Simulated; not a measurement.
Single-point calculation of GaN

The run: single-point calculation of GaN (Fm-3m, 2 atoms in the cell). Method and program: DFT, PBE, plane waves, PAW.

The structure was built on a prototype by a generator. The geometry comes from this level: r2SCAN.

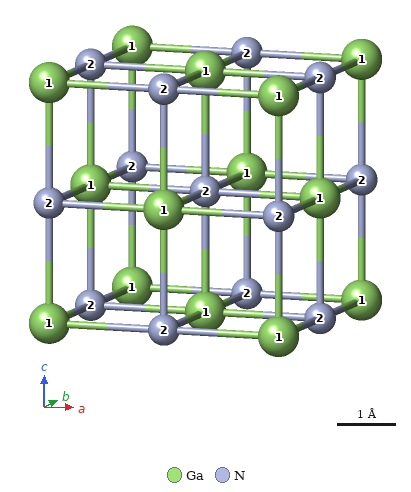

**Figure 1.** The structure as given in the input (ball-and-stick view of the cell 4 times as large as that of the calculation, set on its symmetry axes, seen slightly off an axis; atoms are numbered from 1 in the order of the input).

### Input
```yaml
crystal:
  lattice:
    - [0.0, 2.108515235, 2.108515235]
    - [2.108515235, 0.0, 2.108515235]
    - [2.108515235, 2.108515235, 0.0]
  atoms:
    - { symbol: Ga, position: [0.0, 0.0, 0.0] }
    - { symbol: "N", position: [0.5, 0.5, 0.5] }
kpoints:
  mp_grid: { grid: [8, 8, 8] }
hamiltonian:
  xc: pbe
scf:
  occupations: { method: fixed }
  n_extra_bands: 4
  mixing: { beta: 5.0 }
  max_iter: 52
output:
  forces: true
  stress: true
  eigenvalues: true
```

Run as:
```bash
dft run input.yaml --threads 4 --pin off --max-ram 3686MiB --backend cpu --events-out ev --progress --plain --runs-dir out
```

### The program's output
```
Error: invalid value for `scf.mixing.beta`: must be finite and in (0, 1]; got 5
```

### What the run reported

- outcome: refused by the program
- space group (tolerance 0.01 Å): Fm-3m (225)
- hardware: 4 CPU threads, shared host

### Diagnosis

Some settings of this run were drawn to be unusual or wrong. The program refused the input: “invalid value for `scf.mixing.beta`: must be finite and in (0, 1]; got 5”

The run behind this (2 atoms in its input) lasted 0.02 s of wall time on 4 threads (processor not recorded). The program was a development build.
